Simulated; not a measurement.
**CH11NOSi2: nudged elastic band (part 1 of 2)**

CH11NOSi2, computed with RKS B3LYP-D4/def2-SVP.

It belongs to a series of runs on one base structure; here: band between the two ends. Figures and captions count atoms from 1; the log counts them from 0 in places.

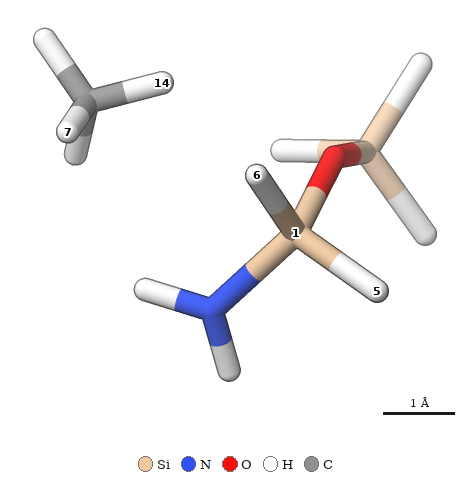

Figure 1. The starting structure (stick view, seen at a tilt; atoms are numbered from 1 in the order of the input). Bond lengths as drawn: C–H 1.10 Å, H–N 1.01 Å, H–Si 1.48 to 1.49 Å, N–Si 1.72 Å and O–Si 1.66 to 1.67 Å.

Key numbers

```csv
quantity,value
outcome,converged
"highest image above the start",2.852 eV
"highest image above the end",2.233 eV
hardware,"4 threads of Arm Neoverse N1, 16 GiB of memory available, shared host"
wall time,14 min (CPU time 53 min)
peak memory,0.37 GiB
```

Notes

Whether the highest image is a saddle point, and of what order, was not checked.

Input
```yaml
crystal:
  periodic: [false, false, false]
  atoms:
    - { symbol: Si, position_ang: [1.435933, 0.907352, 0.295955] }
    - { symbol: "N", position_ang: [1.822189, -0.76786, 0.243192] }
    - { symbol: O, position_ang: [0.069744, 1.337685, -0.571273] }
    - { symbol: Si, position_ang: [-0.686565, 1.053139, -2.020503] }
    - { symbol: H, position_ang: [2.598781, 1.633999, -0.284396] }
    - { symbol: H, position_ang: [1.158755, 1.306052, 1.697292] }
    - { symbol: H, position_ang: [-0.671327, -1.149006, 2.345138] }
    - { symbol: C, position_ang: [-1.448792, -1.148237, 1.566574] }
    - { symbol: H, position_ang: [1.267145, -1.466294, 0.725964] }
    - { symbol: H, position_ang: [2.351132, -1.169784, -0.523426] }
    - { symbol: H, position_ang: [-1.673293, 2.139538, -2.266807] }
    - { symbol: H, position_ang: [0.303472, 1.028445, -3.140421] }
    - { symbol: H, position_ang: [-1.400236, -0.257623, -1.992775] }
    - { symbol: H, position_ang: [-1.441047, -0.182369, 1.043783] }
    - { symbol: H, position_ang: [-1.25611, -1.955583, 0.843688] }
    - { symbol: H, position_ang: [-2.429582, -1.309354, 2.038017] }
basis:
  gaussian: { orbitals: def2-SVP }
hamiltonian:
  xc: b3lyp
  dispersion: d4
neb:
  order_check: false
  images: 7
  f_tol: 0.03
  max_iterations: 60
  final_atoms:
    - { symbol: Si, position_ang: [-0.00925839, 1.06418924, 0.84346474] }
    - { symbol: "N", position_ang: [1.38727819, -2.22290561, -0.2449669] }
    - { symbol: O, position_ang: [-0.19813407, 0.56764279, -0.74296157] }
    - { symbol: Si, position_ang: [-0.44041367, 1.07547743, -2.3093058] }
    - { symbol: H, position_ang: [1.44938548, 1.1962013, 1.13418833] }
    - { symbol: H, position_ang: [-0.65138081, 2.40403066, 1.00822712] }
    - { symbol: H, position_ang: [0.7280326, -2.81278422, 0.26531212] }
    - { symbol: C, position_ang: [-0.78832829, -0.21386556, 1.96385853] }
    - { symbol: H, position_ang: [0.85723162, -1.42266415, -0.59396503] }
    - { symbol: H, position_ang: [2.04511181, -1.85706622, 0.4455814] }
    - { symbol: H, position_ang: [-1.12040071, 2.40545903, -2.3153771] }
    - { symbol: H, position_ang: [0.86550365, 1.19135322, -3.01882093] }
    - { symbol: H, position_ang: [-1.29862286, 0.07689144, -3.00432623] }
    - { symbol: H, position_ang: [-1.86811684, -0.31175598, 1.7682199] }
    - { symbol: H, position_ang: [-0.30985821, -1.18752174, 1.77542098] }
    - { symbol: H, position_ang: [-0.64783052, 0.04741837, 3.02545244] }
  initial_path:
    images:
      - { positions_ang: [[1.435933, 0.907352, 0.295955], [1.822189, -0.76786, 0.243192], [0.069744, 1.337685, -0.571273], [-0.686565, 1.053139, -2.020503], [2.598781, 1.633999, -0.284396], [1.158755, 1.306052, 1.697292], [-0.671327, -1.149006, 2.345138], [-1.448792, -1.148237, 1.566574], [1.267145, -1.466294, 0.725964], [2.351132, -1.169784, -0.523426], [-1.673293, 2.139538, -2.266807], [0.303472, 1.028445, -3.140421], [-1.400236, -0.257623, -1.992775], [-1.441047, -0.182369, 1.043783], [-1.25611, -1.955583, 0.843688], [-2.429582, -1.309354, 2.038017]] }
      - { positions_ang: [[1.189729, 0.84346175, 0.38518413], [1.68686354, -0.88731992, 0.22694527], [-0.02681137, 1.18725296, -0.62217588], [-0.65302914, 1.07102106, -2.09360785], [2.405565, 1.51642659, -0.05997281], [0.82165047, 1.41511606, 1.62921521], [-0.45897495, -1.19992449, 1.99137223], [-1.289818, -1.05158647, 1.60525558], [1.26635289, -1.4887029, 0.34895456], [2.3015889, -1.25891241, -0.24089629], [-1.52890964, 2.22499539, -2.29155303], [0.40629519, 1.03343722, -3.11576623], [-1.42609581, -0.16162134, -2.1957249], [-1.50564858, -0.17043904, 1.19641495], [-1.24963545, -1.90821843, 1.02024835], [-1.93892306, -1.16488603, 2.21610872]] }
      - { positions_ang: [[0.94352501, 0.77957149, 0.47441326], [1.55153808, -1.00677983, 0.21069854], [-0.12336673, 1.03682092, -0.67307876], [-0.61949328, 1.08890312, -2.1667127], [2.21234901, 1.39885418, 0.16445037], [0.48454593, 1.52418011, 1.56113843], [-0.2466229, -1.25084298, 1.63760646], [-1.13084401, -0.95493594, 1.64393716], [1.26556078, -1.5111118, -0.02805489], [2.25204581, -1.34804081, 0.04163341], [-1.38452627, 2.31045278, -2.31629906], [0.50911838, 1.03842944, -3.09111147], [-1.45195563, -0.06561968, -2.39867479], [-1.57025015, -0.15850909, 1.34904691], [-1.2431609, -1.86085385, 1.1968087], [-1.44826411, -1.02041806, 2.39420043]] }
      - { positions_ang: [[0.69732101, 0.71568124, 0.56364239], [1.41621262, -1.12623975, 0.1944518], [-0.2199221, 0.88638888, -0.72398164], [-0.58595742, 1.10678518, -2.23981755], [2.01913301, 1.28128177, 0.38887356], [0.1474414, 1.63324417, 1.49306164], [-0.03427086, -1.30176147, 1.28384068], [-0.97187001, -0.85828541, 1.68261874], [1.26476867, -1.5335207, -0.40506433], [2.20250271, -1.43716922, 0.32416312], [-1.24014291, 2.39591018, -2.34104509], [0.61194157, 1.04342166, -3.0664567], [-1.47781544, 0.03038198, -2.60162469], [-1.63485173, -0.14657913, 1.50167886], [-1.23668635, -1.81348928, 1.37336905], [-0.95760517, -0.8759501, 2.57229215]] }
      - { positions_ang: [[0.45111701, 0.65179098, 0.65287152], [1.28088716, -1.24569966, 0.17820507], [-0.31647746, 0.73595683, -0.77488452], [-0.55242157, 1.12466724, -2.31292239], [1.82591702, 1.16370936, 0.61329675], [-0.18966313, 1.74230823, 1.42498486], [0.17808119, -1.35267996, 0.93007491], [-0.81289602, -0.76163488, 1.72130032], [1.26397656, -1.5559296, -0.78207377], [2.15295961, -1.52629763, 0.60669282], [-1.09575955, 2.48136757, -2.36579113], [0.71476476, 1.04841388, -3.04180194], [-1.50367526, 0.12638364, -2.80457458], [-1.6994533, -0.13464918, 1.65431082], [-1.2302118, -1.76612471, 1.5499294], [-0.46694622, -0.73148213, 2.75038386]] }
      - { positions_ang: [[0.33602316, 0.75489055, 0.70051983], [1.30748491, -1.49000115, 0.07241208], [-0.28689161, 0.69387832, -0.76690379], [-0.52441959, 1.11236979, -2.31201825], [1.73178413, 1.17183235, 0.74351964], [-0.30509255, 1.90773884, 1.32079542], [0.31556904, -1.71770602, 0.76388421], [-0.80675409, -0.62469255, 1.78193987], [1.16229032, -1.52261324, -0.73504659], [2.12599766, -1.60898977, 0.56641497], [-1.10191984, 2.46239043, -2.35318762], [0.75244949, 1.08414872, -3.03605669], [-1.45241216, 0.11401059, -2.85451249], [-1.74161919, -0.17892588, 1.68278809], [-1.0001234, -1.62147397, 1.6063023], [-0.5121673, -0.53675701, 2.81915101]] }
      - { positions_ang: [[0.22092931, 0.85799011, 0.74816813], [1.33408267, -1.73430264, -0.03338091], [-0.25730576, 0.65179981, -0.75892305], [-0.49641762, 1.10007234, -2.3111141], [1.63765125, 1.17995533, 0.87374254], [-0.42052197, 2.07316944, 1.21660599], [0.4530569, -2.08273209, 0.59769351], [-0.80061215, -0.48775022, 1.84257942], [1.06060409, -1.48929687, -0.6880194], [2.09903571, -1.69168192, 0.52613711], [-1.10808013, 2.4434133, -2.34058412], [0.79013421, 1.11988355, -3.03031143], [-1.40114906, 0.10163754, -2.9044504], [-1.78378507, -0.22320258, 1.71126536], [-0.77003501, -1.47682323, 1.66267519], [-0.55738837, -0.34203188, 2.88791815]] }
      - { positions_ang: [[0.10583546, 0.96108968, 0.79581644], [1.36068043, -1.97860412, -0.13917391], [-0.22771992, 0.6097213, -0.75094231], [-0.46841564, 1.08777488, -2.31020995], [1.54351837, 1.18807832, 1.00396544], [-0.53595139, 2.23860005, 1.11241655], [0.59054475, -2.44775816, 0.43150282], [-0.79447022, -0.35080789, 1.90321897], [0.95891785, -1.45598051, -0.64099222], [2.07207376, -1.77437407, 0.48585925], [-1.11424042, 2.42443617, -2.32798061], [0.82781893, 1.15561839, -3.02456618], [-1.34988596, 0.08926449, -2.95438831], [-1.82595096, -0.26747928, 1.73974263], [-0.53994661, -1.33217248, 1.71904808], [-0.60260944, -0.14730676, 2.9566853]] }
      - { positions_ang: [[-0.00925839, 1.06418924, 0.84346474], [1.38727819, -2.22290561, -0.2449669], [-0.19813407, 0.56764279, -0.74296157], [-0.44041367, 1.07547743, -2.3093058], [1.44938548, 1.1962013, 1.13418833], [-0.65138081, 2.40403066, 1.00822712], [0.7280326, -2.81278422, 0.26531212], [-0.78832829, -0.21386556, 1.96385853], [0.85723162, -1.42266415, -0.59396503], [2.04511181, -1.85706622, 0.4455814], [-1.12040071, 2.40545903, -2.3153771], [0.86550365, 1.19135322, -3.01882093], [-1.29862286, 0.07689144, -3.00432623], [-1.86811684, -0.31175598, 1.7682199], [-0.30985821, -1.18752174, 1.77542098], [-0.64783052, 0.04741837, 3.02545244]] }
```

Launched with:
```bash
dft run input.yaml --threads 4 --pin off --max-ram 5120MiB --backend cpu --events-out ev --progress --plain --runs-dir out
```

What the program printed
```
Engine: dft, aarch64-unknown-linux-gnu
Functional definition: B3LYP
  parameter a0 = 0.2
  parameter ax = 0.72
  parameter ac = 0.81
  exchange = (1 - a0 - ax)*slater_x + ax*b88_x + a0*exact_x
  correlation = (1 - ac)*vwn_rpa_c + ac*lyp_c
1414 factors; integrals over basis functions are off by at most 3.6e-4 eV
mean field evaluation 1: about -20491.1917 eV, gradient 8.1e1 eV
mean field evaluation 2: about -20474.1604 eV, gradient 1.2e2 eV
mean field evaluation 4: about -20504.1345 eV, gradient 6.4e0 eV
mean field evaluation 8: about -20504.2283 eV, gradient 4.1e-1 eV
mean field evaluation 16: about -20504.2287 eV, gradient 1.5e-5 eV
mean field -20504.22871281 eV, -753.5165069303 hartree, gradient 1.5e-5 eV, S^2 0.000000; 0 other end points of the search recorded, 0 dependent functions left out
the calculation of the forces begins
reference -20504.22903651 eV, -753.5165188262 hartree; 30, 30 occupied and 103, 103 virtual orbitals, 1414 factors
1411 factors; integrals over basis functions are off by at most 9.7e-4 eV
mean field -20503.62210059 eV, -753.4942143425 hartree, gradient 2.2e-5 eV, S^2 0.000000; 0 other end points of the search recorded, 0 dependent functions left out
[... from here on the field's lines of each further geometry are left out, up to the last ...]
NEB iter   1: max|band force component| = 6.593e1 eV/Å  barrier→ = 17.4694 eV  barrier← = 16.8511 eV  Δτ_max = 0.2000 Å  (224 SCF iters)
NEB iter   2: max|band force component| = 1.879e1 eV/Å  barrier→ = 4.9164 eV  barrier← = 4.2981 eV  Δτ_max = 0.2000 Å  (197 SCF iters)
NEB iter   3: max|band force component| = 8.121e0 eV/Å  barrier→ = 3.1092 eV  barrier← = 2.4909 eV  Δτ_max = 0.2000 Å  (191 SCF iters)
NEB iter   4: max|band force component| = 3.818e0 eV/Å  barrier→ = 2.9508 eV  barrier← = 2.3324 eV  Δτ_max = 0.1984 Å  (186 SCF iters)
NEB iter   5: max|band force component| = 1.632e0 eV/Å  barrier→ = 2.6353 eV  barrier← = 2.0169 eV  Δτ_max = 0.2000 Å  (187 SCF iters)
NEB iter   6: max|band force component| = 1.857e0 eV/Å  barrier→ = 2.0933 eV  barrier← = 1.4749 eV  Δτ_max = 0.0997 Å  (182 SCF iters)
NEB iter   7: max|band force component| = 1.882e0 eV/Å  barrier→ = 2.0819 eV  barrier← = 1.4635 eV  Δτ_max = 0.0506 Å  (176 SCF iters)
NEB iter   8: max|band force component| = 6.371e-1 eV/Å  barrier→ = 2.0814 eV  barrier← = 1.4630 eV  Δτ_max = 0.1011 Å  (175 SCF iters)
NEB iter   9: max|band force component| = 5.396e-1 eV/Å  barrier→ = 2.0860 eV  barrier← = 1.4676 eV  CI = image 5  Δτ_max = 0.1011 Å  (178 SCF iters)
NEB iter  10: max|band force component| = 1.254e0 eV/Å  barrier→ = 2.2268 eV  barrier← = 1.6084 eV  CI = image 5  Δτ_max = 0.0502 Å  (177 SCF iters)
NEB iter  11: max|band force component| = 1.271e0 eV/Å  barrier→ = 2.2926 eV  barrier← = 1.6742 eV  CI = image 5  Δτ_max = 0.1009 Å  (171 SCF iters)
NEB iter  12: max|band force component| = 1.144e0 eV/Å  barrier→ = 2.4071 eV  barrier← = 1.7887 eV  CI = image 5  Δτ_max = 0.2000 Å  (186 SCF iters)
NEB iter  13: max|band force component| = 1.033e0 eV/Å  barrier→ = 2.6606 eV  barrier← = 2.0422 eV  CI = image 5  Δτ_max = 0.2000 Å  (184 SCF iters)
NEB iter  14: max|band force component| = 9.325e-1 eV/Å  barrier→ = 2.7459 eV  barrier← = 2.1275 eV  CI = image 5  Δτ_max = 0.2000 Å  (185 SCF iters)
NEB iter  15: max|band force component| = 8.358e-1 eV/Å  barrier→ = 2.8564 eV  barrier← = 2.2380 eV  CI = image 5  Δτ_max = 0.2000 Å  (185 SCF iters)
NEB iter  16: max|band force component| = 1.069e0 eV/Å  barrier→ = 3.0071 eV  barrier← = 2.3887 eV  CI = image 5  Δτ_max = 0.2000 Å  (189 SCF iters)
NEB iter  17: max|band force component| = 8.249e-1 eV/Å  barrier→ = 3.0110 eV  barrier← = 2.3926 eV  CI = image 5  Δτ_max = 0.1820 Å  (183 SCF iters)
NEB iter  18: max|band force component| = 6.265e-1 eV/Å  barrier→ = 2.9256 eV  barrier← = 2.3072 eV  CI = image 5  Δτ_max = 0.1223 Å  (183 SCF iters)
NEB iter  19: max|band force component| = 3.721e-1 eV/Å  barrier→ = 2.8760 eV  barrier← = 2.2577 eV  CI = image 5  Δτ_max = 0.2000 Å  (172 SCF iters)
NEB iter  20: max|band force component| = 3.290e-1 eV/Å  barrier→ = 2.8781 eV  barrier← = 2.2597 eV  CI = image 5  Δτ_max = 0.1949 Å  (175 SCF iters)
NEB iter  21: max|band force component| = 7.239e-1 eV/Å  barrier→ = 2.8710 eV  barrier← = 2.2526 eV  CI = image 5  Δτ_max = 0.0996 Å  (173 SCF iters)
NEB iter  22: max|band force component| = 1.540e-1 eV/Å  barrier→ = 2.8672 eV  barrier← = 2.2488 eV  CI = image 5  Δτ_max = 0.1946 Å  (180 SCF iters)
NEB iter  23: max|band force component| = 3.743e-1 eV/Å  barrier→ = 2.8646 eV  barrier← = 2.2462 eV  CI = image 5  Δτ_max = 0.0998 Å  (179 SCF iters)
NEB iter  24: max|band force component| = 2.081e-1 eV/Å  barrier→ = 2.8620 eV  barrier← = 2.2436 eV  CI = image 5  Δτ_max = 0.0983 Å  (171 SCF iters)
NEB iter  25: max|band force component| = 9.356e-2 eV/Å  barrier→ = 2.8603 eV  barrier← = 2.2419 eV  CI = image 5  Δτ_max = 0.0756 Å  (172 SCF iters)
NEB iter  26: max|band force component| = 9.026e-2 eV/Å  barrier→ = 2.8587 eV  barrier← = 2.2403 eV  CI = image 5  Δτ_max = 0.0378 Å  (173 SCF iters)
NEB iter  27: max|band force component| = 8.445e-2 eV/Å  barrier→ = 2.8572 eV  barrier← = 2.2388 eV  CI = image 5  Δτ_max = 0.0378 Å  (172 SCF iters)
NEB iter  28: max|band force component| = 7.972e-2 eV/Å  barrier→ = 2.8556 eV  barrier← = 2.2373 eV  CI = image 5  Δτ_max = 0.0379 Å  (172 SCF iters)
NEB iter  29: max|band force component| = 8.857e-2 eV/Å  barrier→ = 2.8542 eV  barrier← = 2.2358 eV  CI = image 5  Δτ_max = 0.0189 Å  (173 SCF iters)
NEB iter  30: max|band force component| = 6.565e-2 eV/Å  barrier→ = 2.8533 eV  barrier← = 2.2349 eV  CI = image 5  Δτ_max = 0.0189 Å  (173 SCF iters)
NEB iter  31: max|band force component| = 4.793e-2 eV/Å  barrier→ = 2.8526 eV  barrier← = 2.2342 eV  CI = image 5  Δτ_max = 0.0095 Å  (174 SCF iters)
NEB iter  32: max|band force component| = 3.301e-2 eV/Å  barrier→ = 2.8522 eV  barrier← = 2.2339 eV  CI = image 5  Δτ_max = 0.0095 Å  (156 SCF iters)
NEB iter  33: max|band force component| = 3.038e-2 eV/Å  barrier→ = 2.8519 eV  barrier← = 2.2335 eV  CI = image 5  Δτ_max = 0.0094 Å  (157 SCF iters)
the calculation of the forces begins
reference -20503.56206111 eV, -753.4920079322 hartree; 30, 30 occupied and 103, 103 virtual orbitals, 1415 factors
1415 factors; integrals over basis functions are off by at most 8.8e-4 eV
mean field evaluation 1568: about -20471.4792 eV, gradient 1.2e2 eV
mean field -20501.32726142 eV, -753.4098805583 hartree, gradient 9.9e-6 eV, S^2 0.000000; 1 other end points of the search recorded, 0 dependent functions left out
the calculation of the forces begins
reference -20501.32758000 eV, -753.4098922662 hartree; 30, 30 occupied and 103, 103 virtual orbitals, 1415 factors
NEB iter  34: max|band force component| = 2.824e-2 eV/Å  barrier→ = 2.8516 eV  barrier← = 2.2333 eV  CI = image 5  Δτ_max = 0.0000 Å  (337 SCF iters)
```
